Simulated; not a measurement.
H₆OSi₂

Input

```
crystal:
  periodic: [false, false, false]
  atoms:
    - { symbol: Si, position_ang: [-0.552716, 0.709142, 0.043027] }
    - { symbol: Si, position_ang: [1.168216, -0.845536, 0.434623] }
    - { symbol: H, position_ang: [-0.235498, 1.778888, -0.86225] }
    - { symbol: O, position_ang: [-1.720929, 0.009129, -1.00129] }
    - { symbol: H, position_ang: [-1.103244, 1.222843, 1.337967] }
    - { symbol: H, position_ang: [0.602481, -2.106256, 1.003266] }
    - { symbol: H, position_ang: [1.885468, -1.155876, -0.838623] }
    - { symbol: H, position_ang: [2.142908, -0.274703, 1.417982] }
    - { symbol: H, position_ang: [-2.186785, 0.662369, -1.534602] }
magnetization:
  spin_polarized: true
basis:
  gaussian: { orbitals: def2-SVP }
hamiltonian:
  xc: b3lyp
relax:
  f_tol: 0.03
  max_steps: 50
output:
  orbitals: {}
```

Run with:

```sh
dft run input.yaml --threads 2 --pin off --max-ram 3072MiB --backend cpu --events-out ev --progress --plain --runs-dir out
```

The fields are those of the relaxed geometry.

Level of theory: UKS B3LYP/def2-SVP.

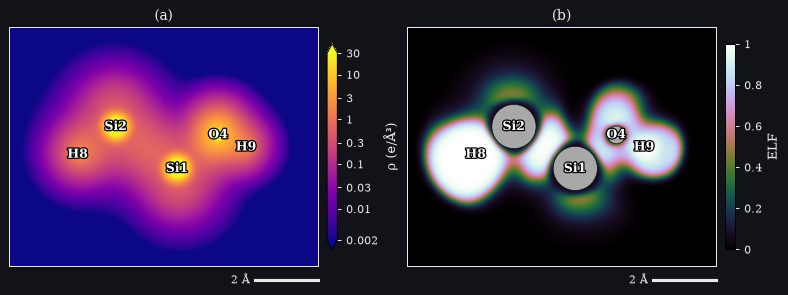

Figure 1. (a) total electron density; (b) ELF on the plane of atoms Si1, O4 and H9. Grey discs cover the atomic cores in the ELF map.

Q: Interpret the plot.

A: Atoms in the plane: Si, O and H. Si–O (1.68 Å): the density is about 1 e/Å³ at the midpoint; the ELF peaks at about 0.85 between the atoms (a shared but strongly polarised pair). Si–Si (2.35 Å): ρ at the midpoint is about 0.66 e/Å³; the ELF peaks at about 1 between the atoms: a covalent bond. O–H (0.96 Å): ρ at the midpoint is about 3.6 e/Å³; the ELF climbs to about 1 towards the hydrogen, as it does in any bond to H (an ordinary covalent bond to hydrogen). Si–H (1.49 Å): the density is about 0.74 e/Å³ at the midpoint; the ELF climbs to about 1 towards the hydrogen. The ELF also peaks beside O4, away from the bonds: lone-pair regions.

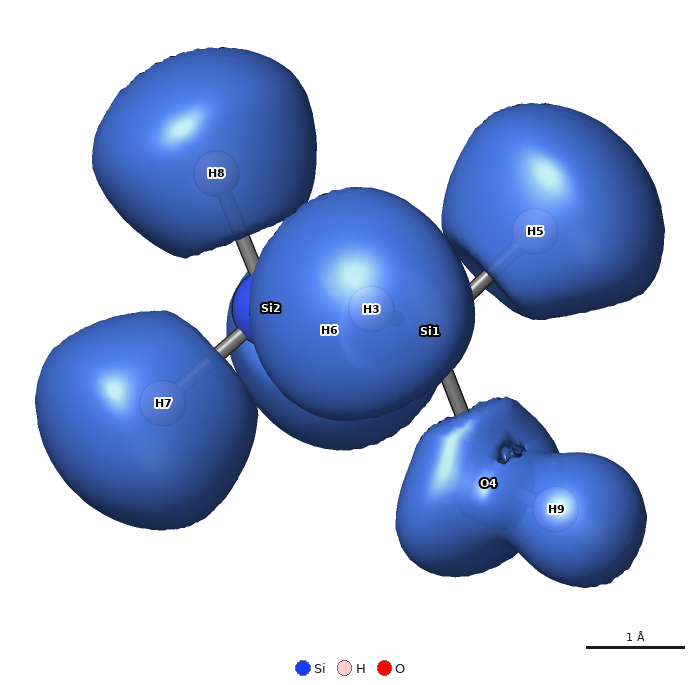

Figure 2. Isosurface of the electron localisation function at 0.75 (blue), seen at an oblique angle. Only the valence region is drawn (cores and ρ < 0.01 e/Å³ removed).

Q: Describe the localisation domains.

A: The ELF exceeds this value in one region between bonded Si–Si atoms (shared pairs), five regions around hydrogen nuclei and one joined region spread over several atoms (H, O), in which their bonds and any lone pairs are merged.

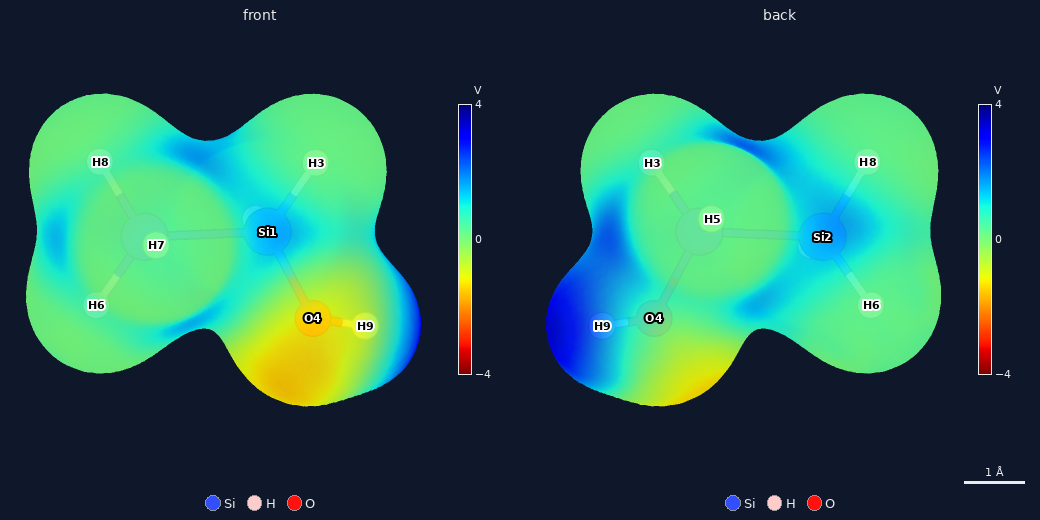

Figure 3. The molecular electrostatic potential painted on the density surface at 0.004 e/bohr³, seen from the front and from behind; red is negative and blue positive.

Q: Where is the surface potential most negative and most positive?

A: The most negative region (about −1.6 V) lies over O4, the most positive (about +3.3 V) over H9. O4 is a likely acceptor of a hydrogen bond.

Run time: the B3LYP/def2-SVP relaxation behind this (9 atoms in its input) took 7.8 s of wall time on 2 threads of Intel Xeon 6975P-C (Granite Rapids), with a peak memory of 0.22 GiB. The host was shared, so the time is rough. The program was a development build.
